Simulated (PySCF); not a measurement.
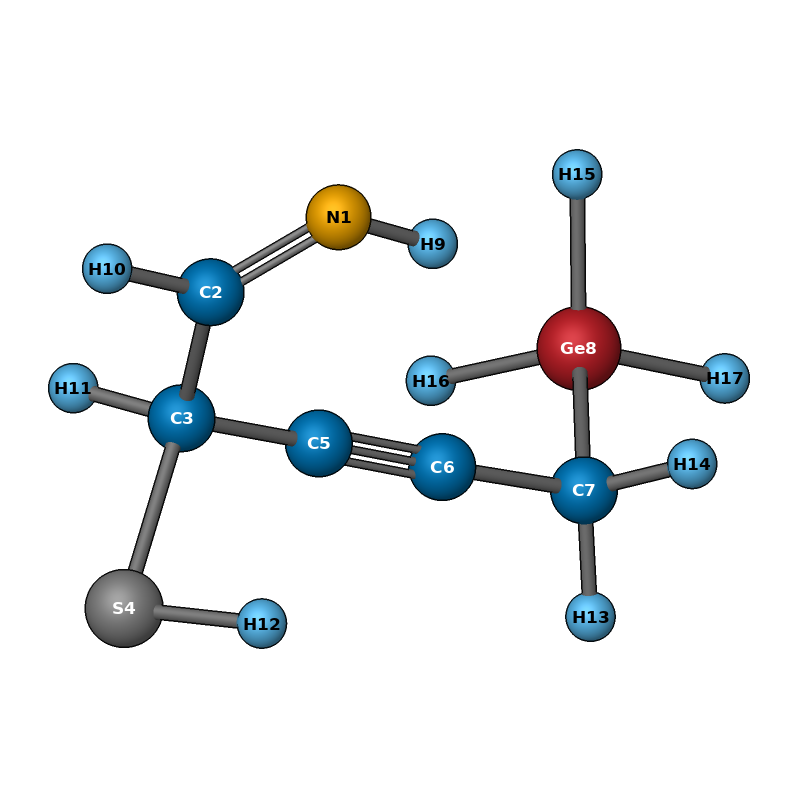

The questions are on IAO charges. Computed geometry: GFN2-xTB optimisation. No frequency run is at hand to confirm it as a minimum. Level of theory: PBE0/pcSseg-1, gas phase (PySCF 2.14.0).

Give the IAO charges atom by atom.

```
atom  value (e)
  N1      −0.42
  C2       0.04
  C3      −0.22
  S4      −0.05
  C5      −0.10
  C6      −0.04
  C7      −0.51
 Ge8       0.52
  H9       0.25
 H10       0.15
 H11       0.19
 H12       0.10
 H13       0.18
 H14       0.18
 H15      −0.08
 H16      −0.08
 H17      −0.09
```

The geometry is semi-empirical. Around Ge such bond lengths and angles can be off by a tenth of an ångström or more and by several degrees, and values that hang on the shape move with them.

A run of the PBE0/pcSseg-1 NMR shielding calculation behind this (17 atoms in its input) took 55 s of wall time on one thread of Arm Neoverse V1, with a peak memory of 0.99 GiB. The host was shared with other jobs.
